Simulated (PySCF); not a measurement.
C4H9NO (SMILES CCC(=O)NC)

The calculation's input:

```
{"job": {"kind": "nmr", "xc": "PBE0", "basis": "pcSseg-2"}, "charge": 0, "multiplicity": 1}
C     -2.403132     0.310889    -0.233957
C     -1.140348    -0.447790    -0.583408
C      0.117834     0.272600    -0.133967
O      0.102510     1.389852     0.342850
N      1.261948    -0.434542    -0.318322
C      2.561598     0.081526     0.020299
H     -3.285464    -0.230148    -0.581152
H     -2.398523     1.300643    -0.690801
H     -2.485907     0.453857     0.844151
H     -1.069736    -0.601666    -1.666314
H     -1.150003    -1.447746    -0.135777
H      1.191259    -1.353832    -0.717353
H      3.052512    -0.535745     0.777572
H      3.209167     0.142202    -0.858626
H      2.419405     1.083439     0.422152
```

Run with:

```sh
OMP_NUM_THREADS=1 python probes_run.py task.json out
```

Geometry: PBE0-D3(BJ)/def2-TZVP.

Computed with PBE0/pcSseg-2, SCF density, gas phase, non-relativistic in PySCF 2.14.0.

Question: What will maps of the electron density and electron localisation function show?

Answer: C–O (1.21 Å): the density is about 3.3 e/Å³ at the midpoint; the ELF peaks at about 0.85 between the atoms; a short, multiple covalent bond.
C–N (1.36 Å): ρ is about 2.4 e/Å³ halfway; the ELF peaks at about 0.90 between the atoms (localised, covalent bonding).
C–C (1.51 Å): the density is about 1.7 e/Å³ at the midpoint; the ELF peaks at about 0.95 between the atoms: localised, covalent bonding.
N–H (1.00 Å): the density is about 3 e/Å³ at the midpoint; the ELF climbs to about 1 towards the hydrogen, as it does in any bond to H; an ordinary covalent bond to hydrogen.

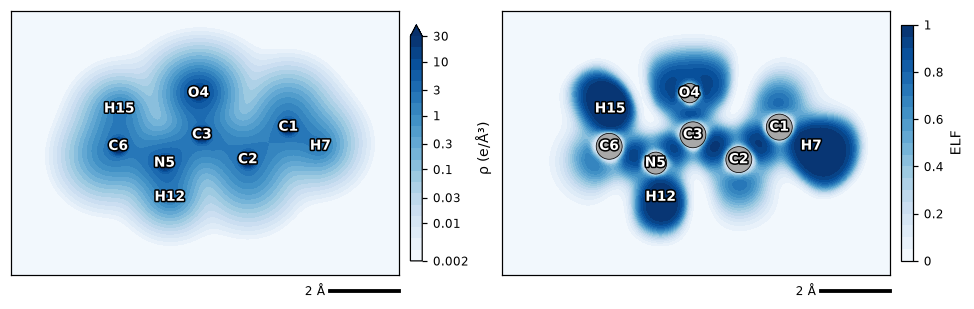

Computed electron density and electron localisation function on the plane of atoms C6, N5 and H12, in this order. Grey discs cover the atomic cores in the ELF map. 

The PBE0/pcSseg-2 NMR shielding run behind this (15 atoms in its input) needed 58 s (wall time) on one thread of Arm Neoverse V1, with a peak memory of 1.4 GiB. The host was shared, so the time is rough.
